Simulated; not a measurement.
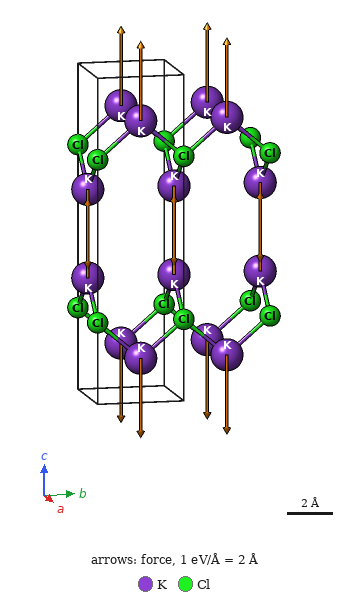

Starting geometry of a crystal of K2Cl (a generated structure, set up in P4_2/mmc) (coarse preliminary run) with the computed forces as orange arrows. The picture is a ball-and-stick view of the cell of the calculation, repeated 1 × 2 × 1 with one cell outlined, seen slightly off an axis.

Level of theory: DFT PBE, scalar-relativistic, plane waves, PAW. (plane-wave cutoff 420 eV; k-point mesh 4 × 4 × 2; occupations gaussian; smearing width 0.1 eV; no spin polarisation; cell and atoms relaxed; force threshold 0.04 eV/Å; at most 70 steps)

**Is this structure relaxed? If not, where do the atoms go?**

It isn't relaxed: the largest force vector, on K atoms, is 1.84 eV/Å. The atoms end up moving mostly along the starting forces (cosine between the two patterns 1.00). The largest moves relative to the cell, 0.12 Å, are those of K atoms. Cl stays in place. The volume changes by +43.0 %, with a = b 3.992 → 4.520 Å (+13.2 %), c 14.953 → 16.680 Å (+11.5 %). Among the contacts that change: Cl–K 2.626 → 3.033 Å. Among the angles between lasting bonds that change: Cl–K–Cl 98.9° → 96.3°, K–Cl–K 98.9° → 96.3°. The space group stays P4_2/mmc (No. 131). After 5 accepted moves (6 points after the start) the energy has fallen by 337 meV per atom. The largest force component goes from 1.8 to 0.00063 eV/Å. Pressure: 7.46 GPa at the start and 0.07 GPa at the end. The SCF was repeated once at an unchanged geometry on a basis and grid sized afresh for the cell, which shifted the energy by 2.0 meV per atom at most.

Limits of the set-up: the k-point mesh may be coarse for a cell with partly filled bands.

The PBE cell relaxation behind this (6 atoms in its input) needed 25 s on one thread of Intel Xeon 6975P-C (Granite Rapids), with a peak memory of 0.59 GiB. The command was `dft run input.yaml --threads 1 --pin off --max-ram 2048MiB --backend cpu --events-out ev --progress --plain --runs-dir out`. The host was shared with other jobs. The program was a development build.
